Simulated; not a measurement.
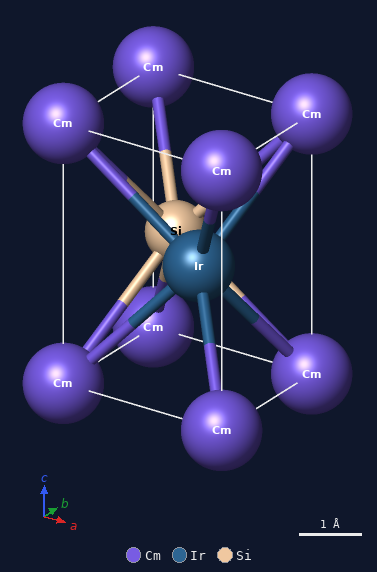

A crystal of CmSiIr (built on the BaPtSb type) (coarse preliminary run), before the relaxation. Style: ball-and-stick. Shown: the cell of the calculation, slightly off an axis.

Case: volume 20.699 Å^3/atom.

These are results of an electronic-structure code, DFT LDA, scalar-relativistic, plane waves, PAW, not measurements.

The input:
```yaml
crystal:
  lattice:
    - [4.0679872736, 0.0, 0.0]
    - [-2.0339936368, 3.5229803212, 0.0]
    - [0.0, 0.0, 4.332970298]
  atoms:
    - { symbol: Cm, position: [0.0, 0.0, 0.0], spin: 7.41 }
    - { symbol: Ir, position: [0.6666666667, 0.3333333333, 0.5] }
    - { symbol: Si, position: [0.3333333333, 0.6666666667, 0.5] }
basis:
  ecutwfc: 420
  ecutrho_ratio: 4
kpoints:
  mp_grid: { grid: [6, 6, 4] }
hamiltonian:
  xc: lda
scf:
  occupations: { method: gaussian, width: 0.05 }
output:
  forces: true
  stress: true
  eigenvalues: true
  populations: true
magnetization:
  spin_polarized: true
relax:
  f_tol: 0.04
  max_steps: 40
  cell: { stress_tol: 0.4, fix: [volume] }
```

### Predict the outcome.

Over 1 accepted move (2 points after the start) the energy falls by 10.2 meV per cell of the calculation. All forces vanish by symmetry, so only the cell relaxes. The pressure goes from −7.24 to −8.15 GPa. The SCF was repeated once at an unchanged geometry on a basis and grid sized afresh for the cell, which shifted the energy by less than 0.05 meV per cell of the calculation at most. No atom moves by more than 0.005 Å relative to the cell. The drawn cell changes at constant volume: a = b 4.068 → 4.100 Å (+0.8 %), c 4.333 → 4.266 Å (−1.6 %). Among the contacts that change: Ir2–Si3 2.349 → 2.367 Å, Cm1–Si3 3.195 → 3.186 Å, Cm1–Ir2 3.195 → 3.186 Å. The space group stays P-6m2 (No. 187). The run may lie on a higher electronic state than the lowest, so the end point isn't shown to be the ground-state structure. The run took about 40 core-seconds on a shared host.

The structure at the end:

```xyz
3
Lattice="4.0999 0.0000 0.0000 -2.0499 3.5506 0.0000 0.0000 0.0000 4.2658" Properties=species:S:1:pos:R:3 pbc="T T T"
Cm   -2.0499    3.5506    4.2658
Ir    2.0499    1.1835    2.1329
Si    0.0000    2.3671    2.1329
```

The end point in the same view:

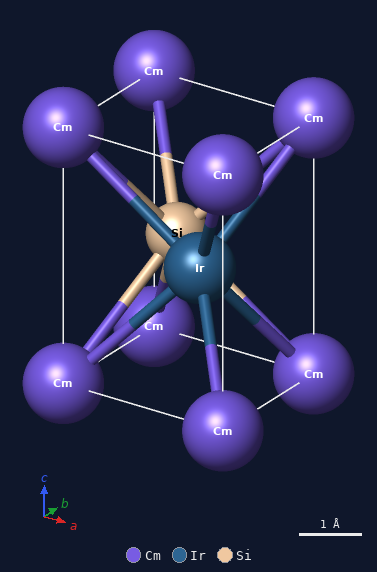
